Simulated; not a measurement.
# Alloy of MgO and CdO (24 of 32 Mg sites exchanged), 64 atoms, part 2 of 2

unnamed code, PAW. Earlier steps stand in the parts before.

### Step 3. HSE06 single point

The input, in.yaml:

```yaml
crystal:
  lattice:
    - [9.190823, 0.000000, 0.000000]
    - [0.000000, 9.190823, 0.000000]
    - [0.000000, 0.000000, 9.190823]
  atoms:
    - { symbol: O, position: [0.248608, 0.994692, 0.982403] }
    - { symbol: O, position: [0.248177, 0.982596, 0.512859] }
    - { symbol: O, position: [0.246955, 0.503964, 0.982252] }
    - { symbol: O, position: [0.237528, 0.515272, 0.511163] }
    - { symbol: O, position: [0.749992, 0.982963, 0.999333] }
    - { symbol: O, position: [0.752863, 0.981401, 0.499936] }
    - { symbol: O, position: [0.752012, 0.515619, 0.011749] }
    - { symbol: O, position: [0.763423, 0.515421, 0.491076] }
    - { symbol: O, position: [0.998019, 0.251138, 0.000442] }
    - { symbol: O, position: [0.999621, 0.267027, 0.499197] }
    - { symbol: O, position: [0.983381, 0.749559, 0.002456] }
    - { symbol: O, position: [0.997415, 0.738663, 0.497374] }
    - { symbol: O, position: [0.501711, 0.249994, 0.001611] }
    - { symbol: O, position: [0.501625, 0.249417, 0.497802] }
    - { symbol: O, position: [0.514045, 0.749693, 0.016447] }
    - { symbol: O, position: [0.505590, 0.748009, 0.486868] }
    - { symbol: O, position: [0.001827, 0.002077, 0.250793] }
    - { symbol: O, position: [0.015645, 0.000758, 0.748576] }
    - { symbol: O, position: [0.991415, 0.502000, 0.262777] }
    - { symbol: O, position: [0.012179, 0.500616, 0.736307] }
    - { symbol: O, position: [0.500161, 0.987194, 0.249611] }
    - { symbol: O, position: [0.483355, 0.998598, 0.749146] }
    - { symbol: O, position: [0.511406, 0.512011, 0.251687] }
    - { symbol: O, position: [0.483054, 0.499409, 0.748482] }
    - { symbol: O, position: [0.252742, 0.251782, 0.249450] }
    - { symbol: O, position: [0.250049, 0.248159, 0.746837] }
    - { symbol: O, position: [0.266059, 0.748874, 0.263933] }
    - { symbol: O, position: [0.250995, 0.748542, 0.736378] }
    - { symbol: O, position: [0.748771, 0.267918, 0.250332] }
    - { symbol: O, position: [0.748699, 0.250511, 0.750433] }
    - { symbol: O, position: [0.738694, 0.738787, 0.251993] }
    - { symbol: O, position: [0.746452, 0.747739, 0.744502] }
    - { symbol: Cd, position: [0.999600, 0.998410, 0.997903] }
    - { symbol: Cd, position: [0.001371, 0.996794, 0.501267] }
    - { symbol: Cd, position: [0.998792, 0.502299, 0.999573] }
    - { symbol: Cd, position: [0.499480, 0.996553, 0.999212] }
    - { symbol: Cd, position: [0.498924, 0.994927, 0.499883] }
    - { symbol: Cd, position: [0.500937, 0.503125, 0.001013] }
    - { symbol: Cd, position: [0.500103, 0.503419, 0.499402] }
    - { symbol: Cd, position: [0.249884, 0.249830, 0.995463] }
    - { symbol: Cd, position: [0.248470, 0.252583, 0.501649] }
    - { symbol: Cd, position: [0.252799, 0.749419, 0.999198] }
    - { symbol: Cd, position: [0.749928, 0.252911, 0.002107] }
    - { symbol: Cd, position: [0.752246, 0.255492, 0.498419] }
    - { symbol: Cd, position: [0.252276, 0.996722, 0.252106] }
    - { symbol: Cd, position: [0.250408, 0.503685, 0.254160] }
    - { symbol: Cd, position: [0.748907, 0.995560, 0.250356] }
    - { symbol: Cd, position: [0.749484, 0.996207, 0.749602] }
    - { symbol: Cd, position: [0.752035, 0.502821, 0.748425] }
    - { symbol: Cd, position: [0.999084, 0.254448, 0.251274] }
    - { symbol: Cd, position: [0.002455, 0.251907, 0.748081] }
    - { symbol: Cd, position: [0.998164, 0.748529, 0.252004] }
    - { symbol: Cd, position: [0.999702, 0.749239, 0.747822] }
    - { symbol: Cd, position: [0.502126, 0.252392, 0.249851] }
    - { symbol: Cd, position: [0.496830, 0.249484, 0.749545] }
    - { symbol: Cd, position: [0.498844, 0.749036, 0.748497] }
    - { symbol: Mg, position: [0.000069, 0.506553, 0.499867] }
    - { symbol: Mg, position: [0.249534, 0.747437, 0.501407] }
    - { symbol: Mg, position: [0.746817, 0.747111, 0.011176] }
    - { symbol: Mg, position: [0.749584, 0.745043, 0.494297] }
    - { symbol: Mg, position: [0.249560, 0.994038, 0.745769] }
    - { symbol: Mg, position: [0.246523, 0.506671, 0.743390] }
    - { symbol: Mg, position: [0.750587, 0.507588, 0.253713] }
    - { symbol: Mg, position: [0.504795, 0.746919, 0.253473] }
kpoints:
  mp_grid: { grid: [1, 1, 1] }
hamiltonian:
  xc: hse06
scf:
  occupations: { method: fermi_dirac, width: 0.01 }
output:
  forces: true
  eigenvalues: true
  populations: true
  eigenstates: { kpoints: [[0, 0, 0]], e_range: [-6.0, 6.0], localisation: true }
```

Run with:

```bash
dft run in.yaml --threads 7 --pin off --max-ram 26600MiB --runs-dir r --events-out ev --progress --plain
```

Output:

```text
Pseudopotentials: kind: paw
Functional definition: HSE06
  parameter a = 0.25
  parameter omega = 0.11/bohr
  exchange = pbe_x - a*pbe_x_sr(omega) + a*exact_x_sr(omega)
  correlation = pbe_c
Crystal: 64 atoms, lattice volume = 776.360 Å³
Basis set: ecut = 420 eV, 15203 PW (Γ), exchange–correlation on 128×128×128 points (8 copies of the dense FFT grid, shifted against one another)
Bands: 452, of which v1, the nominal top of the filled ones, is band 376 counted from 1 (375 counted from 0)
Symmetry: 1 space group operations
Space group: P1 (ITA 1), of the structure as read, at distance tolerance 9.2e-5 Å
k-points: 1
Non-local potential: O, projectors of the file, l = 0: 2, l = 1: 2, l = 2: 1
Non-local potential: Cd, projectors of the file, l = 0: 3, l = 1: 2, l = 2: 2, l = 3: 1
Non-local potential: Mg, projectors of the file, l = 0: 3, l = 1: 2, l = 2: 1
PAW form: soft (Blöchl's): semilocal exchange-correlation on the pseudo side does not see the compensation charge
PAW frozen core: O, regenerated for the run's functional, and the local potential with it (the file was generated under x = pbe(κ = 0.804, μ = 0.2195149727645171), c = pbe(β = 0.06672455060314922))
PAW frozen core: Cd, regenerated for the run's functional, and the local potential with it (the file was generated under x = pbe(κ = 0.804, μ = 0.2195149727645171), c = pbe(β = 0.06672455060314922))
PAW frozen core: Mg, regenerated for the run's functional, and the local potential with it (the file was generated under x = pbe(κ = 0.804, μ = 0.2195149727645171), c = pbe(β = 0.06672455060314922))
PAW one-centre angular grid: O, 110 points (default); XC on 96 Gauss nodes
PAW one-centre angular grid: Cd, 590 points (default); XC on 64 Gauss nodes
PAW one-centre angular grid: Mg, 110 points (default); XC on 96 Gauss nodes
Initial density: superposition of atomic densities (neutral atoms: chi_scale 0, normalization atom), corrected by the library's trained network
Initial wavefunctions: pseudopotential atomic-orbital guess
Functional: x = pbe(κ = 0.804, μ = 0.2195149727645171), c = pbe(β = 0.06672455060314922), warm-up for x = pbe(κ = 0.804, μ = 0.2195149727645171) + 0.25 (exact − pbe) at short range (hse, ω = 0.20786987370883472 Å⁻¹), c = pbe(β = 0.06672455060314922); HSE06 as pw.x's `hse` composes it (authors' and Libxc's form: `xc: wpbeh`)
SCF iter   1: F=—  HF=-231663.235455 eV  |F-HF|=—  |Δ(HF+E_count)|=         —  Δρ=3.07e-3  dr2=9.75e-2  ethr=1.77e-3  ⟨swp⟩=20.0  Hψ=1951  notcnv=1
preconditioner: auto → none  [insulator: Δε(μ)=0.052 eV  Ē_g=13.914 eV  σ=0.010 eV  W_gap=0.86  n_scr=250 (ndim 8)  ℏωp=29.7 eV  f_vac=0.000  D(μ)=34.80/eV (n_scr^D=304)]
SCF iter   2: F=—  HF=-231663.222998 eV  |F-HF|=—  |Δ(HF+E_count)|=   1.25e-2  Δρ=1.53e-3  dr2=2.06e-2  ethr=1.30e-5  ⟨swp⟩=9.0  Hψ=1203  notcnv=0  defer=7
SCF iter   3: F=—  HF=-231663.221230 eV  |F-HF|=—  |Δ(HF+E_count)|=   1.77e-3  Δρ=6.76e-4  dr2=4.36e-3  ethr=2.74e-6  ⟨swp⟩=6.0  Hψ=1009  notcnv=0  defer=7
[... 5 lines left out ...]
SCF iter   9: F=—  HF=-231663.220493 eV  |F-HF|=—  |Δ(HF+E_count)|=   9.06e-8  Δρ=5.37e-6  dr2=5.13e-7  ethr=3.01e-10  ⟨swp⟩=5.0  Hψ=845  notcnv=0  defer=3
SCF iter  10: F=—  HF=-231663.220493 eV  |F-HF|=—  |Δ(HF+E_count)|=   1.32e-8  Δρ=3.12e-6  dr2=1.86e-7  ethr=6.82e-11  ⟨swp⟩=3.0  Hψ=837  notcnv=0  defer=3
[... 4 lines left out ...]
SCF 1 converged in 13 iterations: F = -231663.220493 eV  dr2 = 9.22e-11
the semilocal start has a gap of 0.058 eV: under exact exchange another state, often on complex orbitals, can lie lower than the one that it leads to. A single point with scf.lower_state_search: full and scf.eigensolver.gamma_real: false can look for it
[... 2 lines left out ...]
Functional: x = pbe(κ = 0.804, μ = 0.2195149727645171) + 0.25 (exact − pbe) at short range (hse, ω = 0.20786987370883472 Å⁻¹), c = pbe(β = 0.06672455060314922); HSE06 as pw.x's `hse` composes it (authors' and Libxc's form: `xc: wpbeh`)
[... 56 lines left out ...]
  atom  14  O      0.02062702     0.00987076    -0.02742926
  atom  15  O     -0.00381570    -0.03534809    -0.00781029
  atom  16  O      0.04837498     0.00711034    -0.01386727
  atom  17  O      0.02320639     0.02729466     0.00093833
  atom  18  O      0.02642751     0.02255867    -0.02582755
  atom  19  O      0.03050653    -0.01754785    -0.00582868
  atom  20  O      0.02129319    -0.02231288     0.00753911
  atom  21  O     -0.00629125     0.03976312     0.00479227
  atom  22  O     -0.03746574     0.03572589     0.03168925
  atom  23  O     -0.05451615    -0.04252149    -0.02141805
  atom  24  O     -0.02052358    -0.00035474     0.00240363
  atom  25  O      0.02175976     0.01324480     0.00040122
  atom  26  O      0.01777967    -0.00569886    -0.00150342
  atom  27  O     -0.01267783    -0.04026530    -0.03742743
  atom  28  O      0.04368378     0.00908704     0.00696948
  atom  29  O     -0.04038859    -0.00304485    -0.02504367
  atom  30  O     -0.01814187     0.01133942     0.00446401
  atom  31  O      0.02046158     0.02886267     0.04088446
  atom  32  O     -0.02331910    -0.01393666    -0.00875118
  atom  33  Cd     0.00723315    -0.03686072    -0.03963701
  atom  34  Cd     0.03215520    -0.09211658     0.03955291
  atom  35  Cd    -0.03523241     0.03699044    -0.00050999
  atom  36  Cd     0.00389405    -0.07078801     0.00290825
  atom  37  Cd    -0.03358766    -0.10371499     0.00403263
  atom  38  Cd     0.03729540     0.06940455     0.03477682
  atom  39  Cd     0.00321216     0.11403812    -0.03767553
  atom  40  Cd    -0.00216261    -0.00146614    -0.07914485
  atom  41  Cd    -0.03748859     0.04000415     0.08714094
  atom  42  Cd     0.04096722     0.01420806    -0.05158681
  atom  43  Cd     0.00538629     0.04434006     0.02908431
  atom  44  Cd     0.03811799     0.08291175    -0.03361155
  atom  45  Cd     0.03956251    -0.07051729     0.05000950
  atom  46  Cd    -0.00287743     0.06223546     0.09117370
  atom  47  Cd    -0.04476045    -0.13530950    -0.00048971
  atom  48  Cd     0.00233952    -0.08072527     0.00231132
  atom  49  Cd     0.05004753     0.08234626    -0.04665442
  atom  50  Cd    -0.03483208     0.06591716     0.03493838
  atom  51  Cd     0.07777218     0.02996660    -0.03683554
  atom  52  Cd    -0.09119786    -0.07911041     0.07299106
  atom  53  Cd     0.03353713    -0.03803432    -0.07132294
  atom  54  Cd     0.02694726     0.03836867     0.00408833
  atom  55  Cd    -0.07712953    -0.00033470    -0.00552558
  atom  56  Cd    -0.02641924     0.00797595    -0.04923960
  atom  57  Mg    -0.00611847     0.07937501     0.00229861
  atom  58  Mg    -0.01470148    -0.02907264     0.05559058
  atom  59  Mg    -0.02963162    -0.03834957     0.10962065
  atom  60  Mg    -0.00718582    -0.07075649    -0.07790262
  atom  61  Mg     0.00007364    -0.04104593    -0.03051211
  atom  62  Mg    -0.03571071     0.05906791    -0.07009044
  atom  63  Mg    -0.01047297     0.11201018     0.03448115
  atom  64  Mg     0.08363121    -0.04618033     0.03785717
  max |Σ_I F_I| component: 4.75e-4 eV/Å
--- Band table (eV) ---
[... 1 line left out ...]
--- Löwdin populations: 64 sites ---
  site symbol       q [e]
     0      O      7.2725
     1      O      7.3065
     2      O      7.2668
     3      O      7.3346
     4      O      7.2735
     5      O      7.2707
     6      O      7.3005
     7      O      7.3319
     8      O      7.2502
     9      O      7.2738
    10      O      7.2741
    11      O      7.3209
    12      O      7.2502
    13      O      7.2463
    14      O      7.3073
    15      O      7.3222
    16      O      7.2445
    17      O      7.2796
    18      O      7.2986
    19      O      7.3050
    20      O      7.2710
    21      O      7.2796
    22      O      7.2993
    23      O      7.2731
    24      O      7.2422
    25      O      7.2876
    26      O      7.2937
    27      O      7.3205
    28      O      7.2733
    29      O      7.2424
    30      O      7.3588
    31      O      7.2785
    32     Cd     18.5728
    33     Cd     18.5810
    34     Cd     18.5815
    35     Cd     18.5735
    36     Cd     18.5721
    37     Cd     18.5755
    38     Cd     18.5816
    39     Cd     18.5701
    40     Cd     18.5798
    41     Cd     18.5880
    42     Cd     18.5803
    43     Cd     18.5800
    44     Cd     18.5798
    45     Cd     18.5858
    46     Cd     18.5795
    47     Cd     18.5794
    48     Cd     18.5852
    49     Cd     18.5726
    50     Cd     18.5721
    51     Cd     18.5814
    52     Cd     18.5719
    53     Cd     18.5801
    54     Cd     18.5716
    55     Cd     18.5807
    56     Mg      8.4604
    57     Mg      8.4638
    58     Mg      8.4631
    59     Mg      8.4659
    60     Mg      8.4637
    61     Mg      8.4637
    62     Mg      8.4600
    63     Mg      8.4594
  spilling = 0.007013 (of n_electrons = 752.000000)
```

Wall time 7 min (7 threads of Arm Neoverse-V2, shared host); peak memory 6.2 GiB.

The semilocal start had a very small gap; under exact exchange a lower state may exist.

Top filled level 11.123 eV, lowest empty level 12.495 eV: 1.37 eV apart at the Γ point alone.

Frontier states and how far they spread:

```csv
level (eV),spin,filling,atoms sharing it,main element,its share,largest atom
-0.25,both,2.00,11.6,O,0.80,O26 (0.13)
-0.23,both,2.00,12.2,O,0.79,O29 (0.13)
-0.12,both,2.00,16.7,O,0.80,O2 (0.10)
-0.08,both,2.00,14.2,O,0.80,O5 (0.14)
-0.03,both,2.00,14.8,O,0.80,O12 (0.14)
-0.02,both,2.00,11.1,O,0.80,O16 (0.14)
0.00,both,2.00,12.8,O,0.80,O20 (0.16)
1.37,both,0.00,61.3,O,0.48,–
```

On these atoms HSE06 leaves forces up to 0.14 eV/Å (on Cd47), as they were relaxed at another level of theory (and may have been on other k points).

### Step 4. Single point with r²SCAN

Edit in.yaml of step 3 so:

```diff
@@ -73,3 +73,3 @@
 hamiltonian:
-  xc: hse06
+  xc: r2scan
 scf:
```

Run with:

```bash
dft run in.yaml --threads 7 --pin off --max-ram 26600MiB --runs-dir r --events-out ev --progress --plain
```

From the report of the run (the log itself wasn't saved):

```csv
item,value
plane waves,19597
k points,1
bands,452
electrons,752
SCF iterations,9
free energy (eV),-232062.8905
E at zero smearing (eV),-232062.8905
Fermi energy (eV),12.115
largest force (eV/Å),0.086 on atom 2
```

Run time: 28 s. Hardware: 7 threads of Arm Neoverse-V2, shared host; peak memory 3.4 GiB.

Top filled level 11.847 eV, lowest empty level 12.382 eV: 0.53 eV apart at the Γ point alone.

Frontier states and how far they spread:

```csv
level (eV),spin,filling,atoms sharing it,main element,its share,largest atom
-0.24,both,2.00,11.7,O,0.79,O26 (0.12)
-0.21,both,2.00,12.5,O,0.78,O29 (0.13)
-0.12,both,2.00,16.9,O,0.79,O2 (0.10)
-0.07,both,2.00,14.3,O,0.79,O5 (0.14)
-0.04,both,2.00,15.4,O,0.79,O12 (0.13)
-0.02,both,2.00,11.2,O,0.79,O16 (0.13)
0.00,both,2.00,13.1,O,0.79,O20 (0.16)
0.53,both,0.00,61.6,O,0.48,–
```

The largest force by r²SCAN is only 0.09 eV/Å (on O2), so the positions lie close to this level's own in this cell.

### Step 5. Summary of results

This closing draws on all 2 parts. Changes of volume or cell count from the first structure of part 1.

| level | time | k points | top filled to lowest empty (eV) |
| --- | --- | --- | --- |
| PBEsol, relaxation | 2.3 min (7 CPU threads) | (¼, ¼, ¼) | 1.42 |
| HSE06 | 7 min (7 CPU threads) | Γ | 1.37 |
| r²SCAN | 28 s (7 CPU threads) | Γ | 0.53 |

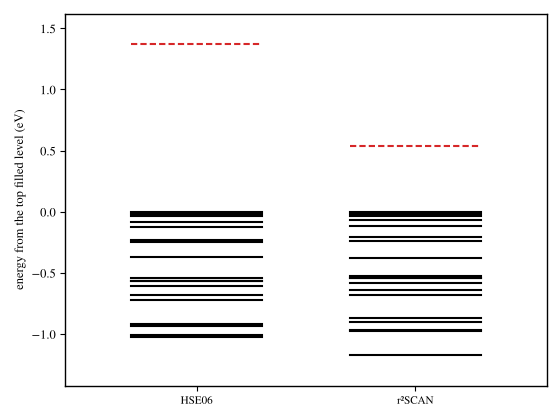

Levels near the gap by HSE06, r²SCAN: filled black, empty red and dashed.

| quantity | value |
| --- | --- |
| relaxation | 7 recorded steps, 2.93 eV gained |
| largest shift | 0.24 Å (O4) |
| relaxed cell | a = 9.191 Å, b = 9.191 Å, c = 9.191 Å, α = 90.00°, β = 90.00°, γ = 90.00° |
| mean bonds | Cd–O 2.333, Mg–O 2.202 Å |

The relaxation lowers the energy by 2.93 eV; the largest shift is 0.24 Å (O4), while the volume changes by +1.6 %. The mean lengths of the listed bonds run from Mg–O 2.20 Å to Cd–O 2.33 Å. At the same k points, r²SCAN gives a spacing 0.84 eV smaller than the 1.37 eV of HSE06. The relaxation ran on other k points, so part of any difference from the later rows can come from the mesh. The price of HSE06 is about 15 times the time of r²SCAN here. With one k point the spacing samples only the states that fold onto it, so it can exceed the gap over the zone.
